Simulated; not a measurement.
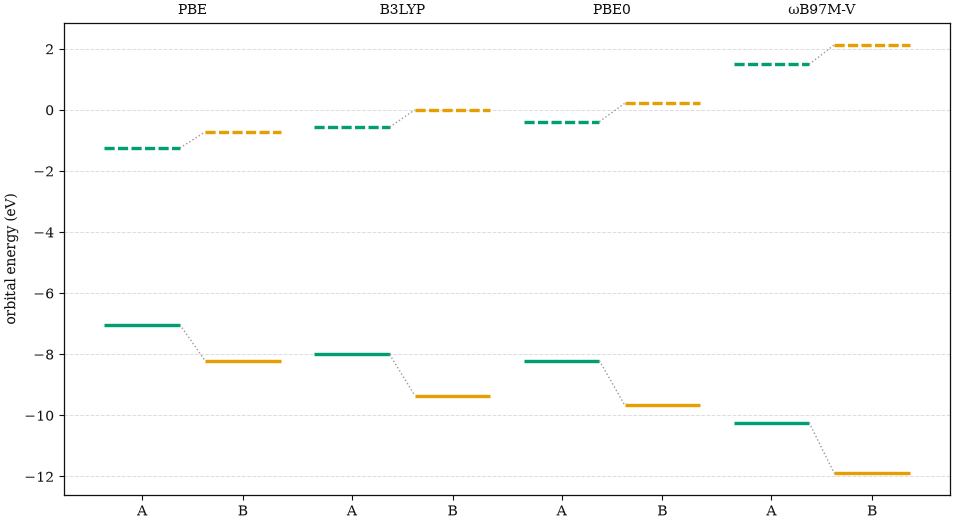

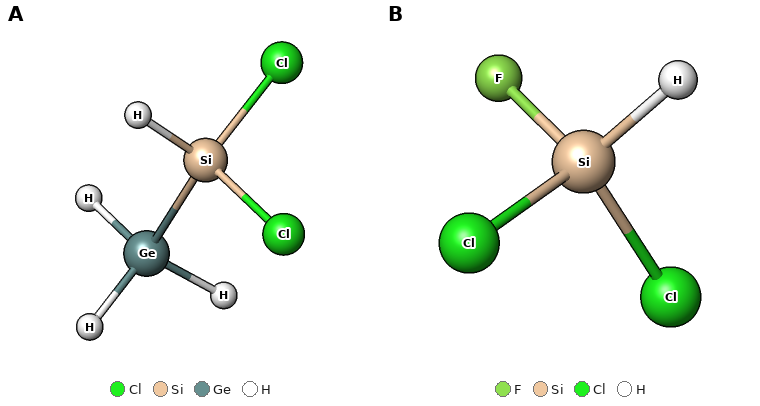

One change: A, GeSiH₄Cl₂ (SMILES Cl[SiH](Cl)[GeH3]), becomes B, SiHCl₂F (SMILES F[SiH](Cl)Cl). GeH₃ on Si is replaced by F. HOMO (solid) and LUMO (dashed) computed in def2-TZVPP at PBE0-D4/def2-TZVP geometries, both minima by their frequencies, gas phase. Empty levels above zero depend strongly on the basis.

### What does the change do to HOMO and LUMO?

PBE: the HOMO falls by 1.18 eV, the LUMO rises by 0.53 eV, and the separation goes from 5.78 to 7.49 eV. B3LYP: the HOMO falls by 1.35 eV, the LUMO rises by 0.57 eV, and the separation goes from 7.44 to 9.36 eV. PBE0: the HOMO falls by 1.45 eV, the LUMO rises by 0.60 eV, and the separation goes from 7.82 to 9.87 eV. ωB97M-V: the HOMO falls by 1.66 eV, the LUMO rises by 0.64 eV, and the separation goes from 11.73 to 14.03 eV.

### Do the functionals agree on the effect?

They agree on the direction for both levels; the HOMO shift lies between −1.66 and −1.18 eV and the LUMO shift between 0.53 and 0.64 eV, while the separations themselves differ by up to 6.5 eV between functionals.
